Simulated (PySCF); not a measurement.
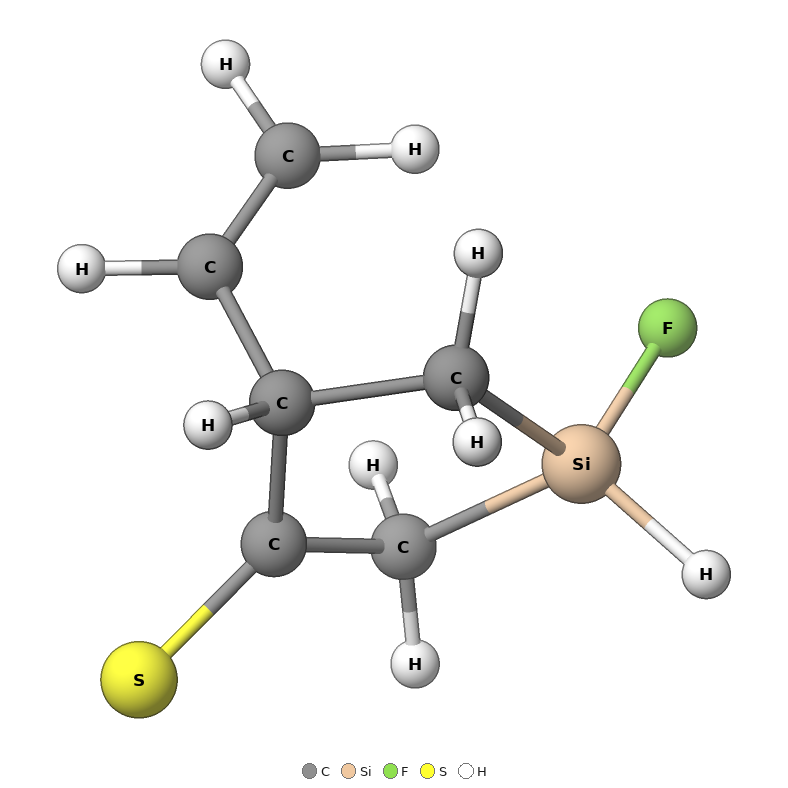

The geometry was computed by an optimisation with GFN2-xTB. No frequency run is at hand to confirm it as a minimum. Level of theory: PBE0/pcSseg-1, gas phase (PySCF 2.14.0).

Computed properties:

The species is C₆H₉FSSi (`C=C[C@@H]1C[Si@H](F)CC1=S`).
- dipole moment: 1.64 D
- HOMO energy (Kohn–Sham orbital): −6.36 eV
- LUMO energy (Kohn–Sham orbital): −2.16 eV
- HOMO–LUMO gap: 4.20 eV

The geometry is semi-empirical. Around Si such bond lengths and angles can be off by a tenth of an ångström or more and by several degrees, and values that hang on the shape move with them.

Timing: the PBE0/pcSseg-1 NMR shielding run behind this (18 atoms in its input) took 91 s on one thread of Arm Neoverse N1, with a peak memory of 0.92 GiB. The host was shared with other jobs, which can slow a run.
